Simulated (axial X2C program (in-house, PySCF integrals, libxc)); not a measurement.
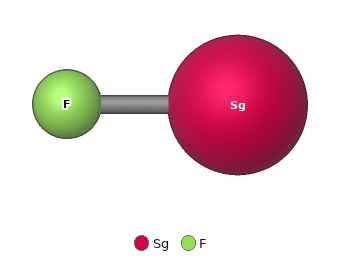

*The molecule at the reference distance of 1.798 Å.*

**Run report: SgF⁺, relativistic diatomic calculation**

- system: SgF⁺, single determinant with Ω = 0.
- method: PBE50, two-component X2C with atomic mean-field Coulomb and Gaunt terms, Sg dyall-cv3z, F dyall-av3z (cores contracted) (axial X2C program (in-house, PySCF integrals, libxc))

**Input**
```
{"zs": [106, 9], "q": 1, "bas": ["dyall-cv3z", "dyall-av3z"], "levels": ["PBE0", "HF", "PBE50"], "cc": true, "r0": 2.07, "thr": -1.0, "nmax": 90, "npts": 10, "nst": 2, "ntry": 6}
```

The line is the task of a batch: nuclear charges, charge, bases, the levels to run, a first guess of the distance and further settings. This report covers PBE50 with spin-orbit coupling. The log is that of the reference distance 1.798 Å.

Hardware: 1 CPU thread, shared host.

The run was one of a batch that the task file lists, launched with:
```bash
python <driver script> task.json out
```

**Output**
```
two-component X2C + atomic mean field  PBE50
basis functions 276  fitting functions 1215  grid points 5076
iter        total energy     max residual
   1     -40764.529846192     8.32e-01
   2     -40764.536608508     6.39e-03
   3     -40764.536067752     7.94e-03
   4     -40764.537225816     1.11e-03
   5     -40764.537247521     4.82e-04
   6     -40764.537256038     1.76e-04
   7     -40764.537258406     1.18e-04
   8     -40764.537260080     7.25e-05
   9     -40764.537261098     2.73e-05
  10     -40764.537261299     3.84e-06
  11     -40764.537261303     1.32e-06
  12     -40764.537261304     7.02e-07
converged
one-electron -55465.46008114  Coulomb 15122.39617750  exact exchange -320.13007843  xc functional -331.14139777  nuclear repulsion 280.77589500  atomic mean-field constant -50.97777647
```

**The points of the curve**

```
R (Å)    E (hartree)  dipole (D; origin at the first atom, positive when the second is positive)  highest filled (eV)  lowest empty (eV)
1.690  −40764.529117                                                                       −1.37               −14.80              −9.02
1.744  −40764.536297                                                                       −1.63               −14.93              −9.24
1.798  −40764.537261                                                                       −1.88               −15.06              −9.45
1.861  −40764.532644                                                                       −2.18               −15.22              −9.68
1.924  −40764.523622                                                                       −2.47               −15.36              −9.89
```

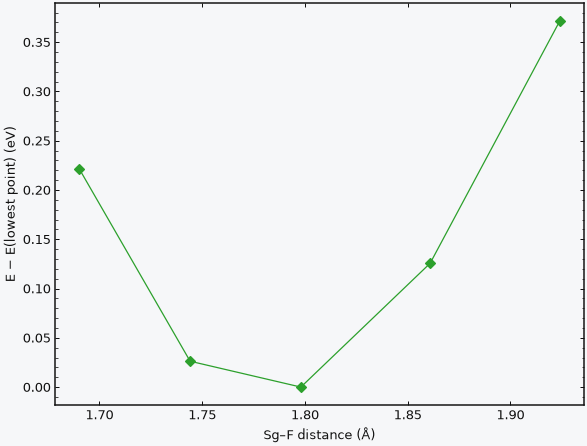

*Energy at 5 bond lengths, for one set of occupations held fixed; the line joins the points.*

A polynomial of degree 3 through 5 points gives rₑ = 1.780 Å, ωₑ = 851.9 cm⁻¹ and Bₑ = 0.2997 cm⁻¹. The minimum lies 4.44 eV below Sg⁺ + F, each computed as one determinant at the same level.

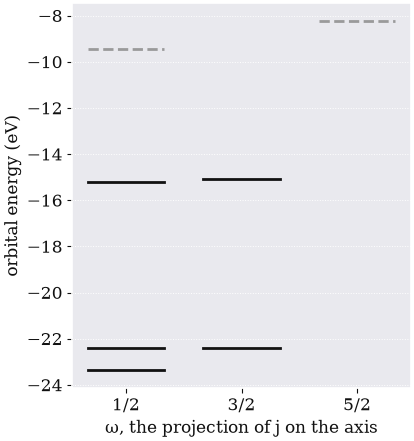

*Orbital energies near the frontier at 1.80 Å, filled (solid) and empty (dashed); the Kramers partners at −ω are degenerate and not drawn.*

The highest filled spinor (3/2; 97 % Sg d) lies at −15.06 eV, the lowest empty one (1/2; 66 % Sg d, 21 % Sg p) at −9.45 eV.

**Results in brief**

- outcome: converged
- bond length rₑ: 1.780 Å
- ωₑ: 851.9 cm⁻¹
- energy at the minimum: −40764.53752 hartree
- depth below the fragments: 4.44 eV
- wall time: 4.9 s

**Remarks**

To bear in mind: 5 of the 10 points asked for were kept.
